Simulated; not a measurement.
**Molecular dynamics of SiH₅OF (part 1 of 3)**

The run: molecular dynamics of SiH₅OF. Method and program: RKS PBE-D4/6-31G*.

It belongs to a series of runs on one base structure; here: dynamics from the highest image of the converged band.

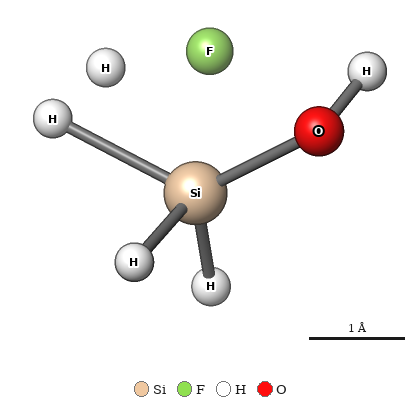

The starting structure (ball-and-stick view, seen at a tilt).

## Input file
```yaml
crystal:
  periodic: [false, false, false]
  atoms:
    - { symbol: Si, position_ang: [0.091532, -0.219946, -0.275916] }
    - { symbol: F, position_ang: [-0.728554, -0.622459, 1.494787] }
    - { symbol: H, position_ang: [1.241087, 0.112562, -1.183271] }
    - { symbol: O, position_ang: [-0.612502, 1.292292, -0.205393] }
    - { symbol: H, position_ang: [-1.336972, 1.334988, 0.449044] }
    - { symbol: H, position_ang: [-0.607974, -1.403405, -0.86041] }
    - { symbol: H, position_ang: [1.263395, -0.794586, 0.826454] }
    - { symbol: H, position_ang: [0.453289, -0.831747, 1.411204] }
basis:
  gaussian: { orbitals: "6-31G*" }
hamiltonian:
  xc: pbe
  dispersion: d4
md:
  timestep: 0.5
  n_steps: 200
  ensemble: nve
  temperature: 300.0
  initial_velocities: maxwell_boltzmann
  seed: 9268
```

Hardware: 1 thread of AMD EPYC (Zen 5), 32 GiB of memory available, shared host.

Run as:
```bash
dft run input.yaml --threads 1 --pin off --max-ram 2048MiB --backend cpu --events-out ev --progress --plain --runs-dir out
```

## Output
```
Engine: dft, x86_64-unknown-linux-gnu
Functional definition: PBE
  parameter kappa = 0.804
  parameter beta = 0.06672455060314922
  exchange = pbe_x(kappa = kappa, mu = beta*pi^2/3)
  correlation = pbe_c(beta = beta)
701 factors; their error is unknown
mean field evaluation 1: about -12706.9927 eV, gradient 5.7e1 eV
mean field evaluation 2: about -12676.4457 eV, gradient 1.3e2 eV
mean field evaluation 4: about -12712.3434 eV, gradient 1.2e1 eV
mean field evaluation 8: about -12712.5423 eV, gradient 1.0e-1 eV
mean field evaluation 16: about -12712.4915 eV, gradient 7.7e-5 eV
mean field -12712.49150796 eV, -467.1754460814 hartree, gradient 7.7e-5 eV, S^2 0.000000; 0 other end points of the search recorded, 0 dependent functions left out
the calculation of the forces begins
reference -12712.49153908 eV, -467.1754472251 hartree; 18, 18 occupied and 41, 41 virtual orbitals, 701 factors
md step     0: t =     0.00 fs  T =   300.0 K  F+E_penalty+E_count = -12712.59580411 eV  E_kin = 0.232668 eV  conserved = -12712.36313611 eV  (24 SCF iters)
these checks for a lower state are left out or cut short: starts, cluster_reference, orbital_swaps, neighbouring_geometries, increment
701 factors; their error is unknown
mean field -12712.48693521 eV, -467.1752780357 hartree, gradient 1.3e-5 eV, S^2 0.000000; 0 other end points of the search recorded, 0 dependent functions left out
the calculation of the forces begins
reference -12712.48696638 eV, -467.1752791814 hartree; 18, 18 occupied and 41, 41 virtual orbitals, 701 factors
md step     1: t =     0.50 fs  T =   294.3 K  F+E_penalty+E_count = -12712.59123575 eV  E_kin = 0.228220 eV  conserved = -12712.36301536 eV  (27 SCF iters, 3 dispersion substeps)
[... from here on the SCF iterations and repeated set-up lines of each step are left out, up to the last step ...]
md step     2: t =     1.00 fs  T =   278.7 K  F+E_penalty+E_count = -12712.57891388 eV  E_kin = 0.216143 eV  conserved = -12712.36277119 eV  (27 SCF iters, 3 dispersion substeps)
md step     3: t =     1.50 fs  T =   258.0 K  F+E_penalty+E_count = -12712.56257325 eV  E_kin = 0.200067 eV  conserved = -12712.36250640 eV  (27 SCF iters, 3 dispersion substeps)
md step     4: t =     2.00 fs  T =   237.3 K  F+E_penalty+E_count = -12712.54635168 eV  E_kin = 0.184049 eV  conserved = -12712.36230297 eV  (27 SCF iters, 3 dispersion substeps)
md step     5: t =     2.50 fs  T =   220.8 K  F+E_penalty+E_count = -12712.53346356 eV  E_kin = 0.171254 eV  conserved = -12712.36220977 eV  (27 SCF iters, 3 dispersion substeps)
md step     6: t =     3.00 fs  T =   210.4 K  F+E_penalty+E_count = -12712.52538713 eV  E_kin = 0.163144 eV  conserved = -12712.36224320 eV  (27 SCF iters, 3 dispersion substeps)
md step     7: t =     3.50 fs  T =   205.3 K  F+E_penalty+E_count = -12712.52158985 eV  E_kin = 0.159202 eV  conserved = -12712.36238814 eV  (27 SCF iters, 3 dispersion substeps)
md step     8: t =     4.00 fs  T =   202.7 K  F+E_penalty+E_count = -12712.51978557 eV  E_kin = 0.157190 eV  conserved = -12712.36259607 eV  (28 SCF iters, 3 dispersion substeps)
md step     9: t =     4.50 fs  T =   198.5 K  F+E_penalty+E_count = -12712.51674164 eV  E_kin = 0.153956 eV  conserved = -12712.36278553 eV  (28 SCF iters, 3 dispersion substeps)
md step    10: t =     5.00 fs  T =   189.2 K  F+E_penalty+E_count = -12712.50958847 eV  E_kin = 0.146730 eV  conserved = -12712.36285894 eV  (28 SCF iters, 3 dispersion substeps)
md step    11: t =     5.50 fs  T =   173.5 K  F+E_penalty+E_count = -12712.49732183 eV  E_kin = 0.134574 eV  conserved = -12712.36274782 eV  (28 SCF iters, 3 dispersion substeps)
md step    12: t =     6.00 fs  T =   153.8 K  F+E_penalty+E_count = -12712.48178280 eV  E_kin = 0.119307 eV  conserved = -12712.36247561 eV  (28 SCF iters, 3 dispersion substeps)
md step    13: t =     6.50 fs  T =   135.4 K  F+E_penalty+E_count = -12712.46721966 eV  E_kin = 0.105040 eV  conserved = -12712.36217945 eV  (28 SCF iters, 3 dispersion substeps)
md step    14: t =     7.00 fs  T =   123.9 K  F+E_penalty+E_count = -12712.45816432 eV  E_kin = 0.096124 eV  conserved = -12712.36204067 eV  (28 SCF iters, 3 dispersion substeps)
md step    15: t =     7.50 fs  T =   121.9 K  F+E_penalty+E_count = -12712.45672487 eV  E_kin = 0.094578 eV  conserved = -12712.36214667 eV  (28 SCF iters, 3 dispersion substeps)
md step    16: t =     8.00 fs  T =   127.5 K  F+E_penalty+E_count = -12712.46129378 eV  E_kin = 0.098877 eV  conserved = -12712.36241652 eV  (28 SCF iters, 3 dispersion substeps)
md step    17: t =     8.50 fs  T =   135.5 K  F+E_penalty+E_count = -12712.46773259 eV  E_kin = 0.105062 eV  conserved = -12712.36267053 eV  (26 SCF iters, 3 dispersion substeps)
md step    18: t =     9.00 fs  T =   140.9 K  F+E_penalty+E_count = -12712.47204316 eV  E_kin = 0.109275 eV  conserved = -12712.36276843 eV  (28 SCF iters, 3 dispersion substeps)
md step    19: t =     9.50 fs  T =   141.6 K  F+E_penalty+E_count = -12712.47254007 eV  E_kin = 0.109858 eV  conserved = -12712.36268208 eV  (28 SCF iters, 3 dispersion substeps)
md step    20: t =    10.00 fs  T =   139.1 K  F+E_penalty+E_count = -12712.47038223 eV  E_kin = 0.107909 eV  conserved = -12712.36247343 eV  (27 SCF iters, 3 dispersion substeps)
md step    21: t =    10.50 fs  T =   137.3 K  F+E_penalty+E_count = -12712.46869248 eV  E_kin = 0.106455 eV  conserved = -12712.36223713 eV  (28 SCF iters, 3 dispersion substeps)
md step    22: t =    11.00 fs  T =   140.6 K  F+E_penalty+E_count = -12712.47111503 eV  E_kin = 0.109060 eV  conserved = -12712.36205456 eV  (28 SCF iters, 3 dispersion substeps)
md step    23: t =    11.50 fs  T =   152.8 K  F+E_penalty+E_count = -12712.48051663 eV  E_kin = 0.118540 eV  conserved = -12712.36197704 eV  (28 SCF iters, 3 dispersion substeps)
md step    24: t =    12.00 fs  T =   175.5 K  F+E_penalty+E_count = -12712.49813741 eV  E_kin = 0.136112 eV  conserved = -12712.36202513 eV  (27 SCF iters, 3 dispersion substeps)
md step    25: t =    12.50 fs  T =   207.7 K  F+E_penalty+E_count = -12712.52324358 eV  E_kin = 0.161053 eV  conserved = -12712.36219017 eV  (27 SCF iters, 3 dispersion substeps)
md step    26: t =    13.00 fs  T =   246.1 K  F+E_penalty+E_count = -12712.55327404 eV  E_kin = 0.190841 eV  conserved = -12712.36243264 eV  (27 SCF iters, 3 dispersion substeps)
md step    27: t =    13.50 fs  T =   286.0 K  F+E_penalty+E_count = -12712.58450208 eV  E_kin = 0.221822 eV  conserved = -12712.36267974 eV  (27 SCF iters, 3 dispersion substeps)
md step    28: t =    14.00 fs  T =   322.8 K  F+E_penalty+E_count = -12712.61321855 eV  E_kin = 0.250384 eV  conserved = -12712.36283425 eV  (27 SCF iters, 3 dispersion substeps)
md step    29: t =    14.50 fs  T =   353.9 K  F+E_penalty+E_count = -12712.63725387 eV  E_kin = 0.274445 eV  conserved = -12712.36280838 eV  (27 SCF iters, 3 dispersion substeps)
md step    30: t =    15.00 fs  T =   380.0 K  F+E_penalty+E_count = -12712.65727763 eV  E_kin = 0.294694 eV  conserved = -12712.36258315 eV  (27 SCF iters, 3 dispersion substeps)
md step    31: t =    15.50 fs  T =   405.8 K  F+E_penalty+E_count = -12712.67698132 eV  E_kin = 0.314724 eV  conserved = -12712.36225710 eV  (26 SCF iters, 3 dispersion substeps)
md step    32: t =    16.00 fs  T =   437.7 K  F+E_penalty+E_count = -12712.70149571 eV  E_kin = 0.339479 eV  conserved = -12712.36201673 eV  (27 SCF iters, 3 dispersion substeps)
md step    33: t =    16.50 fs  T =   480.4 K  F+E_penalty+E_count = -12712.73455902 eV  E_kin = 0.372544 eV  conserved = -12712.36201478 eV  (27 SCF iters, 3 dispersion substeps)
md step    34: t =    17.00 fs  T =   533.8 K  F+E_penalty+E_count = -12712.77625133 eV  E_kin = 0.414002 eV  conserved = -12712.36224940 eV  (27 SCF iters, 3 dispersion substeps)
md step    35: t =    17.50 fs  T =   593.7 K  F+E_penalty+E_count = -12712.82301894 eV  E_kin = 0.460449 eV  conserved = -12712.36257028 eV  (27 SCF iters, 3 dispersion substeps)
md step    36: t =    18.00 fs  T =   653.9 K  F+E_penalty+E_count = -12712.86991566 eV  E_kin = 0.507117 eV  conserved = -12712.36279875 eV  (27 SCF iters, 3 dispersion substeps)
md step    37: t =    18.50 fs  T =   709.8 K  F+E_penalty+E_count = -12712.91332753 eV  E_kin = 0.550488 eV  conserved = -12712.36283974 eV  (24 SCF iters, 3 dispersion substeps)
md step    38: t =    19.00 fs  T =   760.5 K  F+E_penalty+E_count = -12712.95250058 eV  E_kin = 0.589794 eV  conserved = -12712.36270683 eV  (27 SCF iters, 3 dispersion substeps)
md step    39: t =    19.50 fs  T =   808.4 K  F+E_penalty+E_count = -12712.98942810 eV  E_kin = 0.626948 eV  conserved = -12712.36247964 eV  (27 SCF iters, 3 dispersion substeps)
md step    40: t =    20.00 fs  T =   858.0 K  F+E_penalty+E_count = -12713.02766046 eV  E_kin = 0.665407 eV  conserved = -12712.36225361 eV  (26 SCF iters, 3 dispersion substeps)
md step    41: t =    20.50 fs  T =   913.8 K  F+E_penalty+E_count = -12713.07080484 eV  E_kin = 0.708697 eV  conserved = -12712.36210789 eV  (26 SCF iters, 3 dispersion substeps)
md step    42: t =    21.00 fs  T =   978.8 K  F+E_penalty+E_count = -12713.12124260 eV  E_kin = 0.759151 eV  conserved = -12712.36209143 eV  (27 SCF iters, 3 dispersion substeps)
md step    43: t =    21.50 fs  T =  1053.6 K  F+E_penalty+E_count = -12713.17932314 eV  E_kin = 0.817105 eV  conserved = -12712.36221802 eV  (26 SCF iters, 3 dispersion substeps)
md step    44: t =    22.00 fs  T =  1135.6 K  F+E_penalty+E_count = -12713.24315687 eV  E_kin = 0.880699 eV  conserved = -12712.36245822 eV  (27 SCF iters, 3 dispersion substeps)
md step    45: t =    22.50 fs  T =  1220.3 K  F+E_penalty+E_count = -12713.30911443 eV  E_kin = 0.946380 eV  conserved = -12712.36273442 eV  (27 SCF iters, 3 dispersion substeps)
md step    46: t =    23.00 fs  T =  1302.5 K  F+E_penalty+E_count = -12713.37308359 eV  E_kin = 1.010153 eV  conserved = -12712.36293069 eV  (26 SCF iters, 3 dispersion substeps)
md step    47: t =    23.50 fs  T =  1378.8 K  F+E_penalty+E_count = -12713.43229870 eV  E_kin = 1.069368 eV  conserved = -12712.36293046 eV  (26 SCF iters, 3 dispersion substeps)
md step    48: t =    24.00 fs  T =  1449.8 K  F+E_penalty+E_count = -12713.48708602 eV  E_kin = 1.124393 eV  conserved = -12712.36269289 eV  (25 SCF iters, 3 dispersion substeps)
md step    49: t =    24.50 fs  T =  1520.3 K  F+E_penalty+E_count = -12713.54137703 eV  E_kin = 1.179056 eV  conserved = -12712.36232066 eV  (25 SCF iters, 3 dispersion substeps)
md step    50: t =    25.00 fs  T =  1597.6 K  F+E_penalty+E_count = -12713.60103982 eV  E_kin = 1.238999 eV  conserved = -12712.36204090 eV  (26 SCF iters, 3 dispersion substeps)
md step    51: t =    25.50 fs  T =  1687.0 K  F+E_penalty+E_count = -12713.67043637 eV  E_kin = 1.308378 eV  conserved = -12712.36205824 eV  (25 SCF iters, 3 dispersion substeps)
md step    52: t =    26.00 fs  T =  1788.4 K  F+E_penalty+E_count = -12713.74939901 eV  E_kin = 1.387010 eV  conserved = -12712.36238922 eV  (26 SCF iters, 3 dispersion substeps)
md step    53: t =    26.50 fs  T =  1895.6 K  F+E_penalty+E_count = -12713.83300193 eV  E_kin = 1.470154 eV  conserved = -12712.36284790 eV  (26 SCF iters, 3 dispersion substeps)
md step    54: t =    27.00 fs  T =  2000.0 K  F+E_penalty+E_count = -12713.91432031 eV  E_kin = 1.551120 eV  conserved = -12712.36320053 eV  (25 SCF iters, 3 dispersion substeps)
md step    55: t =    27.50 fs  T =  2094.8 K  F+E_penalty+E_count = -12713.98795419 eV  E_kin = 1.624626 eV  conserved = -12712.36332811 eV  (26 SCF iters, 3 dispersion substeps)
md step    56: t =    28.00 fs  T =  2177.3 K  F+E_penalty+E_count = -12714.05192374 eV  E_kin = 1.688660 eV  conserved = -12712.36326336 eV  (25 SCF iters, 3 dispersion substeps)
md step    57: t =    28.50 fs  T =  2248.9 K  F+E_penalty+E_count = -12714.10728507 eV  E_kin = 1.744163 eV  conserved = -12712.36312217 eV  (26 SCF iters, 3 dispersion substeps)
md step    58: t =    29.00 fs  T =  2312.3 K  F+E_penalty+E_count = -12714.15638870 eV  E_kin = 1.793365 eV  conserved = -12712.36302347 eV  (25 SCF iters, 3 dispersion substeps)
md step    59: t =    29.50 fs  T =  2369.9 K  F+E_penalty+E_count = -12714.20102590 eV  E_kin = 1.837987 eV  conserved = -12712.36303920 eV  (25 SCF iters, 3 dispersion substeps)
md step    60: t =    30.00 fs  T =  2421.6 K  F+E_penalty+E_count = -12714.24125936 eV  E_kin = 1.878077 eV  conserved = -12712.36318188 eV  (25 SCF iters, 3 dispersion substeps)
md step    61: t =    30.50 fs  T =  2465.0 K  F+E_penalty+E_count = -12714.27518193 eV  E_kin = 1.911769 eV  conserved = -12712.36341296 eV  (25 SCF iters, 3 dispersion substeps)
md step    62: t =    31.00 fs  T =  2496.1 K  F+E_penalty+E_count = -12714.29950338 eV  E_kin = 1.935842 eV  conserved = -12712.36366179 eV  (26 SCF iters, 3 dispersion substeps)
md step    63: t =    31.50 fs  T =  2510.2 K  F+E_penalty+E_count = -12714.31066452 eV  E_kin = 1.946814 eV  conserved = -12712.36385042 eV  (25 SCF iters, 3 dispersion substeps)
md step    64: t =    32.00 fs  T =  2504.2 K  F+E_penalty+E_count = -12714.30607820 eV  E_kin = 1.942163 eV  conserved = -12712.36391520 eV  (24 SCF iters, 3 dispersion substeps)
md step    65: t =    32.50 fs  T =  2477.4 K  F+E_penalty+E_count = -12714.28515308 eV  E_kin = 1.921339 eV  conserved = -12712.36381457 eV  (25 SCF iters, 3 dispersion substeps)
md step    66: t =    33.00 fs  T =  2432.3 K  F+E_penalty+E_count = -12714.24992118 eV  E_kin = 1.886380 eV  conserved = -12712.36354122 eV  (25 SCF iters, 3 dispersion substeps)
md step    67: t =    33.50 fs  T =  2374.9 K  F+E_penalty+E_count = -12714.20506221 eV  E_kin = 1.841912 eV  conserved = -12712.36315000 eV  (24 SCF iters, 3 dispersion substeps)
md step    68: t =    34.00 fs  T =  2313.4 K  F+E_penalty+E_count = -12714.15695091 eV  E_kin = 1.794180 eV  conserved = -12712.36277140 eV  (25 SCF iters, 3 dispersion substeps)
md step    69: t =    34.50 fs  T =  2255.3 K  F+E_penalty+E_count = -12714.11164750 eV  E_kin = 1.749099 eV  conserved = -12712.36254812 eV  (25 SCF iters, 3 dispersion substeps)
md step    70: t =    35.00 fs  T =  2205.2 K  F+E_penalty+E_count = -12714.07279838 eV  E_kin = 1.710277 eV  conserved = -12712.36252159 eV  (25 SCF iters, 3 dispersion substeps)
md step    71: t =    35.50 fs  T =  2164.2 K  F+E_penalty+E_count = -12714.04103811 eV  E_kin = 1.678444 eV  conserved = -12712.36259433 eV  (25 SCF iters, 3 dispersion substeps)
md step    72: t =    36.00 fs  T =  2131.1 K  F+E_penalty+E_count = -12714.01541679 eV  E_kin = 1.652797 eV  conserved = -12712.36262021 eV  (25 SCF iters, 3 dispersion substeps)
md step    73: t =    36.50 fs  T =  2105.6 K  F+E_penalty+E_count = -12713.99557291 eV  E_kin = 1.633049 eV  conserved = -12712.36252359 eV  (25 SCF iters, 3 dispersion substeps)
md step    74: t =    37.00 fs  T =  2089.6 K  F+E_penalty+E_count = -12713.98291949 eV  E_kin = 1.620584 eV  conserved = -12712.36233505 eV  (25 SCF iters, 3 dispersion substeps)
md step    75: t =    37.50 fs  T =  2086.4 K  F+E_penalty+E_count = -12713.98027841 eV  E_kin = 1.618140 eV  conserved = -12712.36213846 eV  (25 SCF iters, 3 dispersion substeps)
md step    76: t =    38.00 fs  T =  2100.0 K  F+E_penalty+E_count = -12713.99066094 eV  E_kin = 1.628655 eV  conserved = -12712.36200639 eV  (23 SCF iters, 3 dispersion substeps)
md step    77: t =    38.50 fs  T =  2132.9 K  F+E_penalty+E_count = -12714.01614299 eV  E_kin = 1.654169 eV  conserved = -12712.36197356 eV  (25 SCF iters, 3 dispersion substeps)
md step    78: t =    39.00 fs  T =  2185.8 K  F+E_penalty+E_count = -12714.05726544 eV  E_kin = 1.695216 eV  conserved = -12712.36204972 eV  (25 SCF iters, 3 dispersion substeps)
md step    79: t =    39.50 fs  T =  2257.2 K  F+E_penalty+E_count = -12714.11280457 eV  E_kin = 1.750560 eV  conserved = -12712.36224445 eV  (25 SCF iters, 3 dispersion substeps)
md step    80: t =    40.00 fs  T =  2342.9 K  F+E_penalty+E_count = -12714.17958984 eV  E_kin = 1.817022 eV  conserved = -12712.36256773 eV  (25 SCF iters, 3 dispersion substeps)
md step    81: t =    40.50 fs  T =  2436.2 K  F+E_penalty+E_count = -12714.25239019 eV  E_kin = 1.889396 eV  conserved = -12712.36299424 eV  (25 SCF iters, 3 dispersion substeps)
md step    82: t =    41.00 fs  T =  2528.5 K  F+E_penalty+E_count = -12714.32439476 eV  E_kin = 1.960971 eV  conserved = -12712.36342405 eV  (25 SCF iters, 3 dispersion substeps)
md step    83: t =    41.50 fs  T =  2611.2 K  F+E_penalty+E_count = -12714.38881387 eV  E_kin = 2.025115 eV  conserved = -12712.36369917 eV  (26 SCF iters, 3 dispersion substeps)
md step    84: t =    42.00 fs  T =  2678.8 K  F+E_penalty+E_count = -12714.44128212 eV  E_kin = 2.077586 eV  conserved = -12712.36369573 eV  (25 SCF iters, 3 dispersion substeps)
md step    85: t =    42.50 fs  T =  2731.2 K  F+E_penalty+E_count = -12714.48165564 eV  E_kin = 2.118218 eV  conserved = -12712.36343744 eV  (25 SCF iters, 3 dispersion substeps)
md step    86: t =    43.00 fs  T =  2772.8 K  F+E_penalty+E_count = -12714.51357534 eV  E_kin = 2.150457 eV  conserved = -12712.36311831 eV  (26 SCF iters, 3 dispersion substeps)
md step    87: t =    43.50 fs  T =  2809.0 K  F+E_penalty+E_count = -12714.54152514 eV  E_kin = 2.178546 eV  conserved = -12712.36297932 eV  (26 SCF iters, 3 dispersion substeps)
md step    88: t =    44.00 fs  T =  2842.0 K  F+E_penalty+E_count = -12714.56725672 eV  E_kin = 2.204138 eV  conserved = -12712.36311909 eV  (25 SCF iters, 3 dispersion substeps)
md step    89: t =    44.50 fs  T =  2868.8 K  F+E_penalty+E_count = -12714.58831634 eV  E_kin = 2.224892 eV  conserved = -12712.36342430 eV  (25 SCF iters, 3 dispersion substeps)
md step    90: t =    45.00 fs  T =  2883.1 K  F+E_penalty+E_count = -12714.59969707 eV  E_kin = 2.236016 eV  conserved = -12712.36368113 eV  (25 SCF iters, 3 dispersion substeps)
md step    91: t =    45.50 fs  T =  2879.6 K  F+E_penalty+E_count = -12714.59705124 eV  E_kin = 2.233317 eV  conserved = -12712.36373439 eV  (26 SCF iters, 3 dispersion substeps)
md step    92: t =    46.00 fs  T =  2856.7 K  F+E_penalty+E_count = -12714.57913232 eV  E_kin = 2.215579 eV  conserved = -12712.36355321 eV  (26 SCF iters, 3 dispersion substeps)
md step    93: t =    46.50 fs  T =  2817.6 K  F+E_penalty+E_count = -12714.54839042 eV  E_kin = 2.185188 eV  conserved = -12712.36320287 eV  (25 SCF iters, 3 dispersion substeps)
md step    94: t =    47.00 fs  T =  2768.6 K  F+E_penalty+E_count = -12714.51001055 eV  E_kin = 2.147211 eV  conserved = -12712.36279972 eV  (25 SCF iters, 3 dispersion substeps)
md step    95: t =    47.50 fs  T =  2717.5 K  F+E_penalty+E_count = -12714.47007417 eV  E_kin = 2.107598 eV  conserved = -12712.36247596 eV  (23 SCF iters, 3 dispersion substeps)
md step    96: t =    48.00 fs  T =  2670.5 K  F+E_penalty+E_count = -12714.43346610 eV  E_kin = 2.071130 eV  conserved = -12712.36233632 eV  (26 SCF iters, 3 dispersion substeps)
md step    97: t =    48.50 fs  T =  2630.1 K  F+E_penalty+E_count = -12714.40221996 eV  E_kin = 2.039805 eV  conserved = -12712.36241487 eV  (25 SCF iters, 3 dispersion substeps)
md step    98: t =    49.00 fs  T =  2594.7 K  F+E_penalty+E_count = -12714.37499998 eV  E_kin = 2.012347 eV  conserved = -12712.36265269 eV  (25 SCF iters, 3 dispersion substeps)
md step    99: t =    49.50 fs  T =  2559.6 K  F+E_penalty+E_count = -12714.34802865 eV  E_kin = 1.985105 eV  conserved = -12712.36292399 eV  (26 SCF iters, 3 dispersion substeps)
md step   100: t =    50.00 fs  T =  2519.4 K  F+E_penalty+E_count = -12714.31706948 eV  E_kin = 1.953983 eV  conserved = -12712.36308613 eV  (23 SCF iters, 3 dispersion substeps)
md step   101: t =    50.50 fs  T =  2471.3 K  F+E_penalty+E_count = -12714.27966887 eV  E_kin = 1.916636 eV  conserved = -12712.36303276 eV  (23 SCF iters, 3 dispersion substeps)
md step   102: t =    51.00 fs  T =  2416.3 K  F+E_penalty+E_count = -12714.23677319 eV  E_kin = 1.874022 eV  conserved = -12712.36275138 eV  (23 SCF iters, 3 dispersion substeps)
md step   103: t =    51.50 fs  T =  2360.2 K  F+E_penalty+E_count = -12714.19281610 eV  E_kin = 1.830449 eV  conserved = -12712.36236666 eV  (23 SCF iters, 3 dispersion substeps)
```

Time and hardware: the PBE-D4/6-31G* dynamics run behind this (8 atoms in its input) needed 1.9 min on one thread of AMD EPYC 9R45 (Zen 5). The machine was shared, so the time is rough. The program was a development build.
